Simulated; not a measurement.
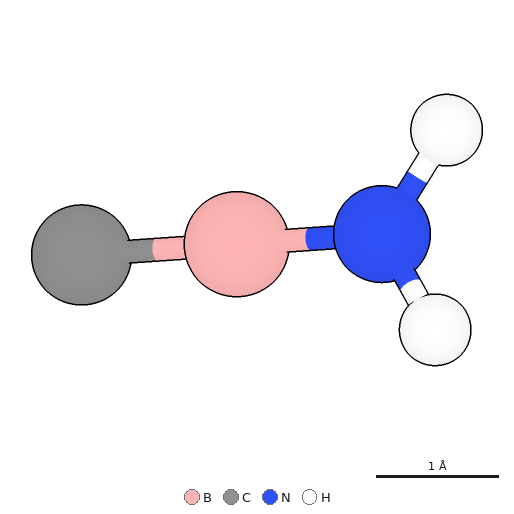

A ball-and-stick model of a molecule. Every bond is drawn as one stick, whatever its order.

The computed structure is the end point of a PBE0-D4/def2-TZVP optimisation. No frequency run is at hand to confirm it as a minimum.

Which formula does it have?

CH₂BN, 5 atoms: 1 carbon, 2 hydrogen, 1 boron and 1 nitrogen.

Count the bonded pairs by element.

2 N–H, 1 C–B, 1 B–N. Sticks follow a distance rule.

The parts below concern this one geometry. Atoms keep their numbers from picture to picture.

## Geometry

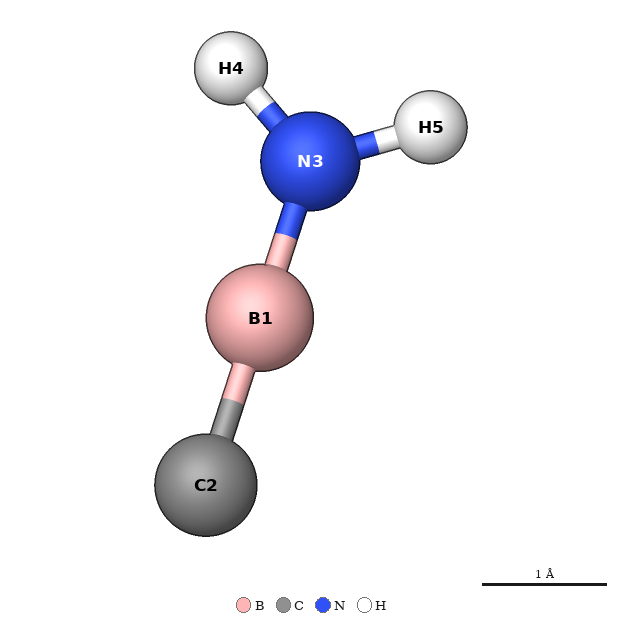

Atoms carry their numbers in the input. No frequency run is at hand to confirm it as a minimum.

Which atoms are bonded, and how long are the bonds?

```json
{"bond": "B1–C2", "length (Å)": "1.450"}
{"bond": "B1–N3", "length (Å)": "1.357"}
{"bond": "N3–H4", "length (Å)": "1.009"}
{"bond": "N3–H5", "length (Å)": "1.009"}
```

## Charges

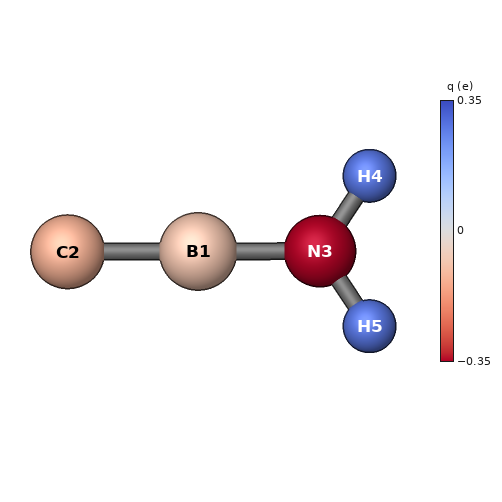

Atoms are coloured by their Mulliken charges. No frequency run is at hand to confirm it as a minimum. Method: RKS PBE0-D4/def2-TZVP.

Which atom carries the highest charge (most positive or least negative)?

H4, H5 (0.28 e).

And the lowest?

N3 (−0.35 e).

List the Mulliken charges.

```tsv
atom	value (e)
B1	−0.08
C2	−0.12
N3	−0.35
H4	0.28
H5	0.28
```

## Electronic properties

No frequency run is at hand to confirm it as a minimum. Level of theory: RKS PBE0-D4/def2-TZVPP.

Give the HOMO–LUMO gap at this level.

2.48 eV.

Estimate the HOMO energy (Kohn–Sham orbital).

−6.26 eV.

## Dipole moment

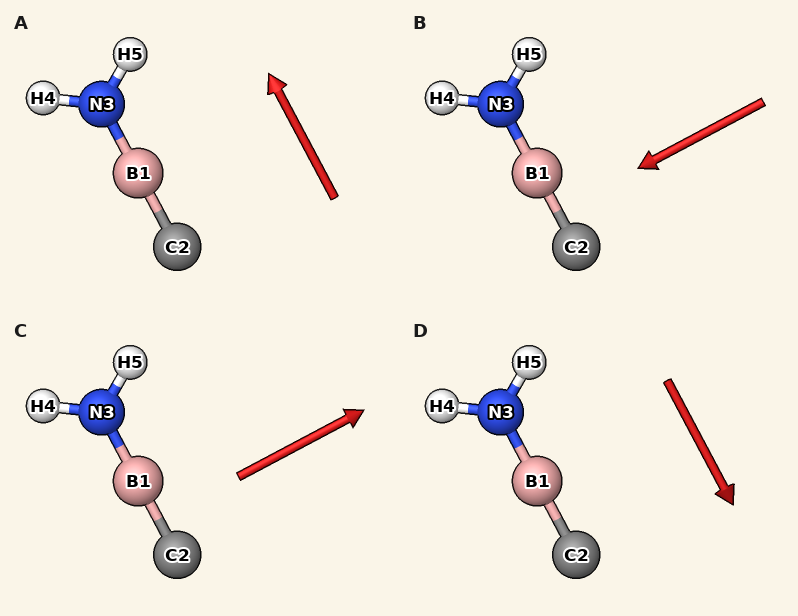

The same molecule four times, each with an arrow. No frequency run is at hand to confirm it as a minimum. Properties computed with RKS PBE0-D4/def2-TZVP.

Which arrow points along the dipole moment, from the negative to the positive end?

A. The dipole moment is 5.59 D; it points from the side of C2 to the side of H4, H5 (the outermost atoms at the two ends).

Mulliken values depend strongly on the basis set and can even reverse the polarity of a bond.

Wall-clock times with 5 atoms in the input: PBE0-D4/def2-TZVPP, 0.85 s; PBE0-D4/def2-TZVP, 6 s. They ran on 2 threads of Arm Neoverse V2. Launch command: `dft run in.yaml --threads 2 --pin off --events-out ev --progress --plain --max-ram 4352MiB`. The times give a sense of scale, and aren't a controlled comparison. The hosts were shared, so the times are rough. The program was a development build.
